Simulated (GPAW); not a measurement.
**Near-edge structure at the Cu K edge of CuSe2 (Pnnm)**

Aim: the near-edge shape at the Cu K edge of CuSe2 (Pnnm), and what the core hole does to it.

Program: GPAW 26.7.0. Level of theory: X-ray absorption from dipole matrix elements to empty bands, plane-wave PAW LDA. Results are calculated unless marked as measured.

### 1. Starting point

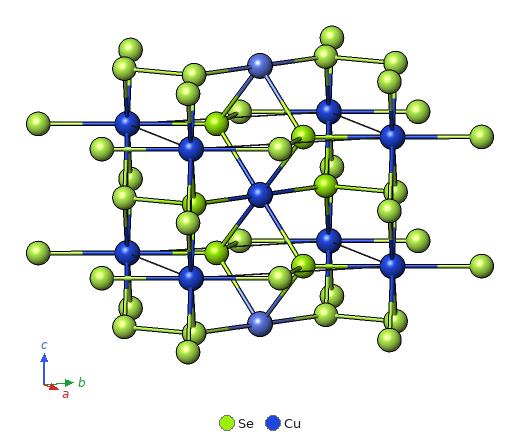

The starting structure, seen slightly off an axis (selenium green, copper blue). Some periodic images of atoms are drawn too.

Structure file:

```cif
data_structure
_symmetry_space_group_name_H-M 'Pnnm'
_symmetry_Int_Tables_number 58
_cell_length_a 5.0252
_cell_length_b 6.1941
_cell_length_c 3.7447
_cell_angle_alpha 90.000
_cell_angle_beta 90.000
_cell_angle_gamma 90.000
_cell_volume 116.56
loop_
_atom_site_label
_atom_site_type_symbol
_atom_site_symmetry_multiplicity
_atom_site_Wyckoff_symbol
_atom_site_fract_x
_atom_site_fract_y
_atom_site_fract_z
_atom_site_occupancy
Se1 Se 4 g 0.68350 0.11510 0.50000 1
Cu1 Cu 2 a 0.50000 0.50000 0.50000 1
```

### 2. The field without a hole

The ground state comes first: it tells whether the system has a gap, which decides how the excited electron is treated.

The input, scf.py:

```python
import numpy as np
from ase import Atoms
from ase.parallel import parprint, paropen
from gpaw import GPAW, PW, FermiDirac, Mixer, MixerDif, setup_paths
from gpaw.test import gen
setup_paths.insert(0, '.')
gen('Cu', name='nch1s', xcname='LDA', corehole=(1, 0, 0), write_xml=True)
from gpaw.mpi import world
world.barrier()

atoms = Atoms('Se4Cu2',
    cell=[[5.0252, 0, 0],
     [0, 6.1941, 0],
     [0, 0, 3.7447]],
    scaled_positions=[[0.6835, 0.1151, 0.5],
     [0.3165, 0.8849, 0.5],
     [0.1835, 0.3849, 0],
     [0.8165, 0.6151, 0],
     [0.5, 0.5, 0.5],
     [0, 0, 0]],
    pbc=True)
atoms.calc = calc = GPAW(legacy_gpaw=True, mode=PW(430), xc='LDA', setups={4: 'nch1s'},
    kpts={'size': (5, 4, 7), 'gamma': True}, occupations=FermiDirac(0.05),
    charge=0, mixer=Mixer(0.1, 5, 50), maxiter=150,
    convergence={'density': 0.0001}, txt='scf.txt')
energy = atoms.get_potential_energy() + calc.get_reference_energy()
ef = calc.get_fermi_level()
out = dict(energy=energy, fermi=ef, forces=atoms.get_forces().tolist())
parprint(f'all-electron energy {energy:.4f} eV, Fermi level {ef:.4f} eV')
ev = np.array([[calc.get_eigenvalues(k, s) for k in range(len(calc.get_ibz_k_points()))] for s in range(calc.get_number_of_spins())])
out['homo'], out['lumo'], out['counts'] = ev[ev < ef].max(), ev[ev > ef].min(), sorted(set((ev < ef).sum((0, 2)).tolist()))
out['filled'] = (ev[:, 0] < ef).sum(1).tolist()
import json
with paropen('out.json', 'w') as f:
    json.dump(out, f)
```

Command:

```
$ OMP_NUM_THREADS=1 mpirun -n 4 gpaw python scf.py
```

Numbers of over 12 decimals in the logs are rounded to 6 here.

The program printed:

```text
Input parameters:
  convergence: {density: 0.0001}
  kpts: {gamma: True,
         size: (5, 4, 7)}
  maxiter: 150
  mixer: {backend: pulay,
          beta: 0.1,
          method: separate,
          nmaxold: 5,
          weight: 50}
  mode: {ecut: 430.0,
         name: pw}
  occupations: {fixmagmom: False,
                name: fermi-dirac,
                width: 0.05}
  setups: {4: nch1s}

Initialize ...

[... PAW data sets ...]

Reference energy: -353970.888662  # eV

Spin-paired calculation

[... convergence settings ...]
Symmetries present (total): 4
  [... symmetry matrices ...]

140 k-points: 5 x 4 x 7 Monkhorst-Pack grid + [0.000000,1/8,0.000000]
44 k-points in the irreducible part of the Brillouin zone
       k-points in crystal coordinates                weights
   0:     0.00000000    0.00000000    0.00000000          1/140
   1:     0.00000000    0.00000000    0.14285714          2/140
   2:     0.00000000    0.00000000    0.28571429          2/140
   3:     0.00000000    0.00000000    0.42857143          2/140
   4:     0.00000000    0.25000000    0.00000000          2/140
   5:     0.00000000    0.25000000    0.14285714          4/140
   6:     0.00000000    0.25000000    0.28571429          4/140
   7:     0.00000000    0.25000000    0.42857143          4/140
   8:     0.00000000    0.50000000    0.00000000          1/140
   9:     0.00000000    0.50000000    0.14285714          2/140
          ...
  43:     0.40000000    0.50000000    0.42857143          4/140

Wave functions: Plane wave expansion
  Cutoff energy: 430.000 eV
  Number of coefficients (min, max): 2328, 2393
  Pulay-stress correction: 0.000000 eV/Ang^3 (de/decut=0.000000)
  Using FFTW library
  Wavefunction extrapolation:
    Improved wavefunction reuse through dual PAW basis

Occupation numbers: Fermi-Dirac:
  width: 0.0500  # eV

Eigensolver
   Davidson(niter=2)

Densities:
  Coarse grid: 25*30*18 grid
  Fine grid: 50*60*36 grid
  Total Charge: 0.000000

Density mixing:
  Method: separate
  Backend: pulay
  Linear mixing parameter: 0.1
  old densities: 5
  Width of damping distribution: 1.1
  Damping of long wavelength oscillations: 50

[... Hamiltonian set-up ...]
Number of atoms: 6
Number of atomic orbitals: 34
Number of bands in calculation: 32
Number of valence electrons: 46
Bands to converge: occupied

... initialized

Initializing position-dependent things.

Density initialized from atomic densities
Creating initial wave functions:
  32 bands from LCAO basis set

Positions:
   0 Se     3.434724    0.712941    1.872350    ( 0.0000,  0.0000,  0.0000)
   1 Se     1.590476    5.481159    1.872350    ( 0.0000,  0.0000,  0.0000)
   2 Se     0.922124    2.384109    0.000000    ( 0.0000,  0.0000,  0.0000)
   3 Se     4.103076    3.809991    0.000000    ( 0.0000,  0.0000,  0.0000)
   4 Cu     2.512600    3.097050    1.872350    ( 0.0000,  0.0000,  0.0000)
   5 Cu     0.000000    0.000000    0.000000    ( 0.0000,  0.0000,  0.0000)

Unit cell:
           periodic     x           y           z      points  spacing
  1. axis:    yes    5.025200    0.000000    0.000000    25     0.2010
  2. axis:    yes    0.000000    6.194100    0.000000    30     0.2065
  3. axis:    yes    0.000000    0.000000    3.744700    18     0.2080

  Lengths:   5.025200   6.194100   3.744700
  Angles:   90.000000  90.000000  90.000000

Effective grid spacing dv^(1/3) = 0.2052

iter:   1   -28.502586
iter:   2   -26.733096   -1.31  -1.24
iter:   3   -26.477721   -1.43  -1.35
iter:   4   -26.383576   -2.65  -1.46
iter:   5   -26.357716   -2.65  -1.73
iter:   6   -26.353085   -2.98  -2.35
iter:   7   -26.349609c  -3.82  -2.76
iter:   8   -26.349502c  -4.50  -3.00
iter:   9   -26.349650c  -4.49  -3.08
iter:  10   -26.349437c  -5.07  -3.48
iter:  11   -26.349426c  -5.56  -3.98
iter:  12   -26.349426c  -6.99  -4.01c
iter:  13   -26.349428c  -6.56  -4.01c
iter:  14   -26.349427c  -8.21c -4.09c

Converged after 14 iterations.

Dipole moment: (0.000000, 0.000000, 0.000000) |e|*Ang

Energy contributions relative to reference atoms: (reference = -353970.888662)

Kinetic:         +2.720261
Potential:       -6.493817
External:        +0.000000
XC:             -22.600818
Entropy (-ST):   -0.022821
Local:           +0.036358
SIC:             +0.000000
--------------------------
Free energy:    -26.360838
Extrapolated:   -26.349427

Showing only first 2 kpts
 Kpt  Band  Eigenvalues  Occupancy
  0    21      7.33197    0.00000
  0    22      7.35097    0.00000
  0    23      7.65657    0.00000
  0    24      8.31483    0.00000

  1    21      6.77922    0.00655
  1    22      6.83997    0.00195
  1    23      7.16068    0.00000
  1    24      8.32282    0.00000

Fermi level: 6.49327

No gap
No difference between direct/indirect transitions

Forces in eV/Ang:
  0 Se    0.32570    0.12281    0.00000
  1 Se   -0.32570   -0.12281    0.00000
  2 Se    0.32579   -0.12286    0.00000
  3 Se   -0.32579    0.12286    0.00000
  4 Cu    0.00000    0.00000    0.00000
  5 Cu    0.00000    0.00000    0.00000
Scalar-relativistic atomic LDA calculation for Cu (Copper, Z=29)
Core hole in 1s state (1s occupation: 2.0)
600 radial gridpoints.
|------------------------------------------------|
|------------------------------------------------|
[... the atom generator's iteration count ...]

Energy contributions:
-------------------------
Kinetic:    +1675.285700
XC:           -64.895881
Potential:  -3262.312180
-------------------------
Total:      -1651.922361

state      eigenvalue         ekin         rmax
-----------------------------------------------
1s^2.0 :  -324.467727   418.664247        0.034
2s^2.0 :   -38.956231    78.634526        0.197
2p^6.0 :   -33.679353    76.825479        0.158
3s^2.0 :    -4.193271    17.288793        0.614
3p^6.0 :    -2.647366    15.189343        0.619
3d^10.0:    -0.195673     9.285239        0.600
4s^1.0 :    -0.178486     1.169252        2.257
4p^0.0 :    -0.028757     0.396770        3.504
-----------------------------------------------
(units: Bohr and Hartree)

Generating PAW setup
Kinetic energy of the core from tauc = 1596.294566
Cutoffs:
rc(s)=2.200
rc(p)=2.200
rc(d)=2.000
rc(vbar)=1.800
rc(comp)=2.000
rc(nct)=2.200

Kinetic energy of the core states: 1581.264061
Charge: 0.0
Core electrons: 18.0
Valence electrons: 11.0
Pseudo-core charge: 0.387458
Shape function alpha=2.500
Pseudo-electron charge 4.216968
state    eigenvalue         norm
--------------------------------
4s(1) :    -0.178486     1.057125
*s    :     0.821514
4p(0) :    -0.028757     1.001617
*p    :     0.971243
3d(10):    -0.195673     0.277238
*d    :     0.804327
--------------------------------

Diagonalizing with gridspacing h=0.050

state   all-electron     PAW
-------------------------------
4s:      -0.178486    -0.178572
4p:      -0.028757    -0.028678
3d:      -0.195673    -0.196155
*f:                    0.071609
-------------------------------
all-electron energy -353997.2381 eV, Fermi level 6.4933 eV
```

Elapsed: 15 s, on 4 MPI ranks of Arm Neoverse V2, shared host; peak memory 0.21 GiB; 61 s of CPU time.

The mesh shows no gap, so the system is treated as a metal and the core electron is put at the Fermi level (neutral cell).

### 3. Spectrum without a core hole, Cu atom 5

Without a hole the spectrum is the empty density of states of the right symmetry on the absorber, weighted by matrix elements. It needs only the small cell and serves as the baseline. The data set with a hole of occupation 0 only carries the core orbital.

The absorber has 6 Se at 2.56 Å (octahedral, site symmetry 2/m).

The input, xas.py:

```python
import numpy as np
from ase import Atoms
from ase.parallel import parprint, paropen
from gpaw import GPAW, PW, FermiDirac, Mixer, MixerDif, setup_paths
from gpaw.test import gen
setup_paths.insert(0, '.')
gen('Cu', name='nch1s', xcname='LDA', corehole=(1, 0, 0), write_xml=True)
from gpaw.mpi import world
world.barrier()

atoms = Atoms('Se4Cu2',
    cell=[[5.0252, 0, 0],
     [0, 6.1941, 0],
     [0, 0, 3.7447]],
    scaled_positions=[[0.6835, 0.1151, 0.5],
     [0.3165, 0.8849, 0.5],
     [0.1835, 0.3849, 0],
     [0.8165, 0.6151, 0],
     [0.5, 0.5, 0.5],
     [0, 0, 0]],
    pbc=True)
atoms.calc = calc = GPAW(legacy_gpaw=True, mode=PW(430), xc='LDA', setups={4: 'nch1s'},
    kpts={'size': (7, 6, 9), 'gamma': True}, occupations=FermiDirac(0.1),
    charge=0, mixer=Mixer(0.1, 5, 50), maxiter=150,
    convergence={'density': 0.0001}, txt='scf.txt')
energy = atoms.get_potential_energy() + calc.get_reference_energy()
ef = calc.get_fermi_level()
out = dict(energy=energy, fermi=ef, forces=atoms.get_forces().tolist())
parprint(f'all-electron energy {energy:.4f} eV, Fermi level {ef:.4f} eV')
ev = np.array([[calc.get_eigenvalues(k, s) for k in range(len(calc.get_ibz_k_points()))] for s in range(calc.get_number_of_spins())])
out['homo'], out['lumo'], out['counts'] = ev[ev < ef].max(), ev[ev > ef].min(), sorted(set((ev < ef).sum((0, 2)).tolist()))
out['filled'] = (ev[:, 0] < ef).sum(1).tolist()

from ase.units import Ha
from gpaw.xas import dipole_matrix_elements
nb = int(calc.get_number_of_electrons() / 2) + 72
top, nb = nb, nb + 8 + nb // 12
nscf = calc.fixed_density(kpts={'size': (5, 4, 7), 'gamma': True}, nbands=nb,
    convergence={'bands': top, 'eigenstates': 1e-5}, maxiter=60, txt='nscf.txt')
cell = atoms.cell.array
ops = [cell.T @ U.T @ np.linalg.inv(cell.T) for U in nscf.wfs.kd.symmetry.op_scc]
E = np.arange(-25, 34, 0.1)
fwhm = np.interp(E, [4, 25], [1.55, 3.5])
Y, X, zero, highest = 0, 0, 1e9, 1e9
for spin in range(nscf.get_number_of_spins()):
    wfs = nscf.wfs
    A = dipole_matrix_elements(wfs.setups[4])
    eps = np.zeros((wfs.kd.nibzkpts, nb))
    d = np.zeros((3, A.shape[1], wfs.kd.nibzkpts, nb), complex)
    for kpt in wfs.kpt_u:
        if kpt.s == spin and 4 in kpt.P_ani:
            eps[kpt.k] = kpt.eps_n * Ha
            d[:, :, kpt.k] = (kpt.weight * wfs.nspins / 2) ** 0.5 * np.inner(A, kpt.P_ani[4])
    world.sum(eps)
    world.sum(d)
    T = np.einsum('amkn,bmkn->abkn', d, d.conj()).real
    T = sum(np.einsum('ai,ijkn,bj->abkn', R, T, R) for R in ops) / len(ops)
    empty = eps > ef
    zero, highest = min(zero, eps[empty].min()), min(highest, eps[:, top - 1].min())
    lines = [(eps, T, empty)] if spin == 0 else lines + [(eps, T, empty)]
for eps, T, empty in lines:
    f = np.einsum('aakn->akn', T).reshape(3, -1)
    x = eps.ravel() - zero
    w = np.interp(x, E, fwhm) / 2.35482
    g = np.exp(-0.5 * ((E[:, None] - x) / w) ** 2) / (w * (2 * np.pi) ** 0.5)
    Y = Y + (f * empty.ravel()) @ g.T
    X = X + (f * ~empty.ravel()) @ g.T
out.update(E=E.round(2).tolist(), xas=Y.tolist(), xes=X.tolist(), zero=zero, valid=highest - zero, nk=len(eps), nb=nb)
for i in range(0, len(E), 10):
    parprint(f'{E[i]:7.2f}', *(f'{v:10.3e}' for v in Y[:, i]))
import json
with paropen('out.json', 'w') as f:
    json.dump(out, f)
```

Command:

```
$ OMP_NUM_THREADS=1 mpirun -n 4 gpaw python xas.py
```

The program printed:

```text
Input parameters:
  convergence: {density: 0.0001}
  kpts: {gamma: True,
         size: (7, 6, 9)}
  maxiter: 150
  mixer: {backend: pulay,
          beta: 0.1,
          method: separate,
          nmaxold: 5,
          weight: 50}
  mode: {ecut: 430.0,
         name: pw}
  occupations: {fixmagmom: False,
                name: fermi-dirac,
                width: 0.1}
  setups: {4: nch1s}

Initialize ...

[...]
*d    :     0.804327
--------------------------------

Diagonalizing with gridspacing h=0.050

state   all-electron     PAW
-------------------------------
4s:      -0.178486    -0.178572
4p:      -0.028757    -0.028678
3d:      -0.195673    -0.196155
*f:                    0.071609
-------------------------------
all-electron energy -353997.2481 eV, Fermi level 6.5201 eV
[...]
32.00  1.693e-07  1.706e-07  1.612e-07
  33.00  1.614e-07  1.648e-07  1.628e-07
[key lines of the parts left out:]
Converged after 13 iterations.
Dipole moment: (0.000000, 0.000000, 0.000000) |e|*Ang
Free energy:    -26.405333
Fermi level: 6.52007
```

Elapsed: 69 s, on 4 MPI ranks; peak memory 0.36 GiB; 4.6 min of CPU time.

The Cu K spectrum, Cu atom 5, no core hole (energy from the lowest empty level; intensity scaled to a mean of 1 over the first 20 eV; polarised curves are means over the symmetry-equivalent atoms):

```csv
E (eV),isotropic,ε ∥ x,ε ∥ y,ε ∥ z
-2.0,0.00,0.00,0.00,0.00
-0.5,0.03,0.02,0.03,0.04
1.0,0.10,0.11,0.09,0.11
2.5,0.08,0.09,0.07,0.09
4.0,0.19,0.20,0.21,0.17
5.5,0.94,1.01,1.03,0.78
7.0,1.91,1.78,1.63,2.31
8.5,1.55,1.66,1.60,1.39
10.0,1.25,1.30,1.49,0.96
11.5,1.34,1.30,1.41,1.31
13.0,1.36,1.33,1.24,1.52
14.5,1.23,1.18,1.17,1.35
16.0,1.10,1.10,1.14,1.05
17.5,1.03,1.02,1.09,0.99
19.0,1.00,0.95,0.95,1.10
20.5,1.05,1.04,0.99,1.11
22.0,1.09,1.11,1.09,1.07
23.5,1.09,1.12,1.07,1.07
25.0,1.07,1.08,1.06,1.06
26.5,1.10,1.07,1.14,1.07
28.0,1.12,1.11,1.16,1.10
29.5,1.09,1.12,1.09,1.05
31.0,1.03,1.07,1.04,0.98
```

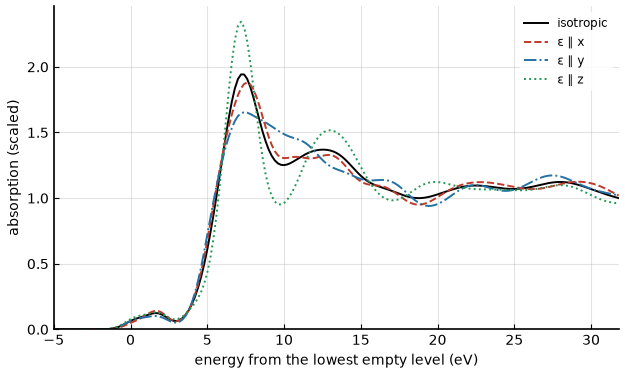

The Cu K edge, Cu atom 5, no core hole: main maxima at 7.2, 12.6 and 28.0 eV.

Main maxima below 30 eV (height): 1.6 eV (0.12), 7.2 eV (1.94), 12.6 eV (1.37) and 28.0 eV (1.12). A K edge sees empty p states on the absorber.

The same matrix elements for filled bands give the Cu K emission of Cu atom 5 (ground-state approximation; energy from the lowest empty level, largest value 1):

```csv
E (eV),emission
-24.0,0.00
-22.5,0.00
-21.0,0.00
-19.5,0.00
-18.0,0.00
-16.5,0.01
-15.0,0.07
-13.5,0.03
-12.0,0.14
-10.5,0.01
-9.0,0.00
-7.5,0.03
-6.0,0.32
-4.5,0.59
-3.0,1.00
-1.5,0.70
0.0,0.28
1.5,0.01
3.0,0.00
```

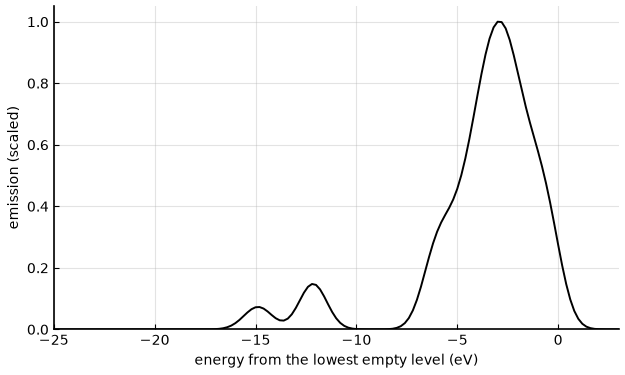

X-ray emission from the filled bands.

Emission maxima: -12.2 eV (0.15) and -3.0 eV (1.00).

### 4. Reference energy of the supercell

The photon energy needs a difference of total energies, so the cell and mesh of the coming hole run are first run without a hole.

Changes to scf.py since step 2:

```diff
@@ -10,15 +10,33 @@
 
-atoms = Atoms('Se4Cu2',
-    cell=[[5.0252, 0, 0],
-     [0, 6.1941, 0],
-     [0, 0, 3.7447]],
-    scaled_positions=[[0.6835, 0.1151, 0.5],
-     [0.3165, 0.8849, 0.5],
-     [0.1835, 0.3849, 0],
-     [0.8165, 0.6151, 0],
-     [0.5, 0.5, 0.5],
-     [0, 0, 0]],
+atoms = Atoms('Se16Cu8',
+    cell=[[-5.0252, 6.1941, 0],
+     [-5.0252, -6.1941, 0],
+     [5.0252, 0, 7.4894]],
+    scaled_positions=[[0.8408, 0.7257, 0.25],
+     [0.3408, 0.2257, 0.25],
+     [0.0908, 0.9757, 0.75],
+     [0.5908, 0.4757, 0.75],
+     [0.4092, 0.5243, 0.25],
+     [0.9092, 0.0243, 0.25],
+     [0.6592, 0.7743, 0.75],
+     [0.1592, 0.2743, 0.75],
+     [0.1007, 0.7158, 0],
+     [0.6007, 0.2158, 0],
+     [0.3507, 0.9658, 0.5],
+     [0.8507, 0.4658, 0.5],
+     [0.8993, 0.2842, 0],
+     [0.3993, 0.7842, 0],
+     [0.1493, 0.5342, 0.5],
+     [0.6493, 0.0342, 0.5],
+     [0.125, 0.625, 0.25],
+     [0.625, 0.125, 0.25],
+     [0.375, 0.875, 0.75],
+     [0.875, 0.375, 0.75],
+     [0, 0, 0],
+     [0.5, 0.5, 0],
+     [0.25, 0.25, 0.5],
+     [0.75, 0.75, 0.5]],
     pbc=True)
-atoms.calc = calc = GPAW(legacy_gpaw=True, mode=PW(430), xc='LDA', setups={4: 'nch1s'},
-    kpts={'size': (5, 4, 7), 'gamma': True}, occupations=FermiDirac(0.05),
+atoms.calc = calc = GPAW(legacy_gpaw=True, mode=PW(430), xc='LDA', setups={16: 'nch1s'},
+    kpts={'size': (4, 4, 4), 'gamma': True}, occupations=FermiDirac(0.1),
     charge=0, mixer=Mixer(0.1, 5, 50), maxiter=150,
```

Command:

```
$ OMP_NUM_THREADS=1 mpirun -n 4 gpaw python scf.py
```

The program printed:

```text
Input parameters:
  convergence: {density: 0.0001}
  kpts: {gamma: True,
         size: (4, 4, 4)}
  maxiter: 150
  mixer: {backend: pulay,
          beta: 0.1,
          method: separate,
          nmaxold: 5,
          weight: 50}
  mode: {ecut: 430.0,
         name: pw}
  occupations: {fixmagmom: False,
                name: fermi-dirac,
                width: 0.1}
  setups: {16: nch1s}

Initialize ...

[...]
<dir> UserWarning: Initial realspace grid (40,40,45) inconsistent with symmetries.
  warnings.warn(
<dir> UserWarning: Using symmetrized grid: (45,45,45).

  warnings.warn('Using symmetrized grid: ({},{},{}).\n'.format(*N_c))
<dir> UserWarning: Initial realspace grid (40,40,45) inconsistent with symmetries.
  warnings.warn(
<dir> UserWarning: Using symmetrized grid: (45,45,45).

  warnings.warn('Using symmetrized grid: ({},{},{}).\n'.format(*N_c))
all-electron energy -1415989.0094 eV, Fermi level 6.5012 eV
[key lines of the parts left out:]
Converged after 16 iterations.
Dipole moment: (-0.000000, 0.000000, 0.000000) |e|*Ang
Free energy:   -105.633972
Fermi level: 6.50120
```

Elapsed: 4.1 min, on 4 MPI ranks; peak memory 0.58 GiB; 16 min of CPU time.

Reference energy: -1415989.009 eV with the cores included.

(Continued in part 2 of 3.)

[Banner, clock and machine lines of the logs are left out without a mark of their own.]

[Logs are printed without paths, hosts, clocks, repeated set-up lines and the standing remarks that a program may print on its own settings, such as how far it seeks lower states.]

[Hosts, paths, dates, database ids (printed as entryN), source tags and the programs' standing remarks are cut or masked in the printed files.]

[Lists of maxima count a maximum above −3 eV only where it reaches 4 % of the highest in the window and stands out from its surroundings by 2 % of it (1.5 % where it reaches 55 %); shoulders and weaker maxima are passed over, and of the rest the first, up to two pre-edge ones and the few strongest are named.]
